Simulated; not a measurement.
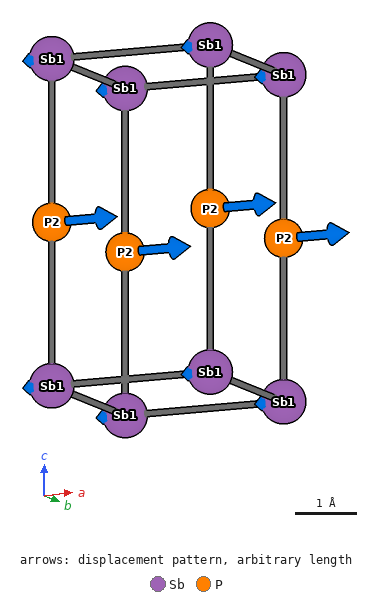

Lattice vibrations of crystalline SbP (a generated structure), space group P4/mmm (No. 123), at the zone centre. The optical levels lie at 64 (×2), 89 cm⁻¹. One mode is drawn. The blue arrows give the relative displacements of the atoms. The picture is a ball-and-stick view of the cell of the calculation, seen from a free direction.

Theory: DFT PBE, scalar-relativistic, plane waves, PAW. (plane-wave cutoff 420 eV; k-point mesh 14 × 14 × 8; occupations fermi dirac; smearing width 0.15 eV; no spin polarisation)

The frequencies depend somewhat on the k-mesh and the smearing.

Question: Which of these frequencies is the drawn mode's?

Answer: The level at 64 cm⁻¹. This is the E_u mode (doubly degenerate; one member of the set is drawn), the lowest optical level, infrared-active by symmetry. The P sublattice moves against the Sb sublattice, along a; the Sb–Sb, P–Sb bond lengths don't change to first order, so for these it is a bending, tilting or sliding motion; the kinetic energy is shared as P 80 %, Sb 20 %. The crystal is a metal, so free carriers screen the infrared response.

The PBE phonon run behind this needed 65 s (wall time) on one thread (processor not recorded). The program was a development build.
